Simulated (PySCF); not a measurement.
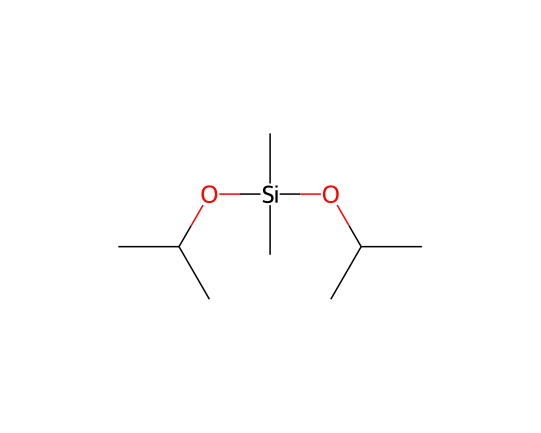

(Drawn from a calculation with PySCF.)

Transcribe the drawing into SMILES.

CC(C)O[Si](C)(C)OC(C)C

Give the formula, hydrogens included.

C8H20O2Si.

The PBE0-D3(BJ)/def2-SVP geometry optimisation behind this (31 atoms in its input) took 11 min of wall time on 2 threads of AMD EPYC 7R43, with a peak memory of 1.6 GiB. The host was shared, so the time is rough.
